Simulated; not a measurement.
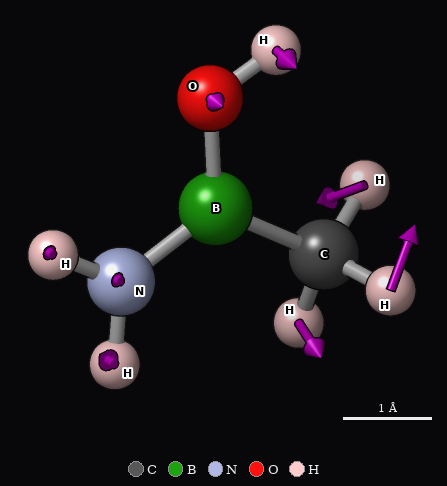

A relaxation of CH₆BNO. The starting structure is drawn; purple arrows show the displacements, 2 times their true length. The two geometries are superimposed by the best rigid fit.

A ball-and-stick model, seen at a tilt.

Theory: RKS PBE0-D4/def2-TZVP.

Input file:
```yaml
crystal:
  periodic: [false, false, false]
  atoms:
    - {symbol: C, position_ang: [-0.979100, 0.707990, -0.136450]}
    - {symbol: B, position_ang: [0.390180, -0.117060, -0.092090]}
    - {symbol: N, position_ang: [0.570820, -1.144190, 0.837850]}
    - {symbol: O, position_ang: [1.426270, 0.115790, -0.950900]}
    - {symbol: H, position_ang: [-1.678000, 0.246470, -0.832310]}
    - {symbol: H, position_ang: [-1.469550, 0.741440, 0.832210]}
    - {symbol: H, position_ang: [-0.832440, 1.734590, -0.467700]}
    - {symbol: H, position_ang: [1.414230, -1.688140, 0.869900]}
    - {symbol: H, position_ang: [-0.114250, -1.416110, 1.517640]}
    - {symbol: H, position_ang: [1.271840, 0.819230, -1.578170]}
basis:
  gaussian: {orbitals: def2-TZVP}
hamiltonian: {xc: pbe0, dispersion: d4}
relax: {f_tol: 0.005, max_steps: 200}
```

### Which element moves most?

Hydrogen: up to 0.42 Å, against 0.15 Å for oxygen.

### What happened in the run?

H5 moves most after the best rigid fit: 0.42 Å. Largest moves by element: H 0.42 Å, O 0.15 Å, N 0.09 Å, B 0.04 Å, C 0.01 Å. Some distances before and after: C1–B2 1.599 → 1.579 Å, B2–O4 1.366 → 1.379 Å, C1–H5 1.089 → 1.095 Å, B2–N3 1.397 → 1.404 Å. Among other motions, groups turn about C1–B2 by about 30°. Over 15 accepted moves (17 points after the start) the energy falls by 0.021 eV. Largest force component: 0.78 eV/Å at the start, 0.001 eV/Å at the end. The line search rejected the trial steps at points 5, 7 of the run, counted from 0. The run took of the order of 2 core-minutes on a shared host.
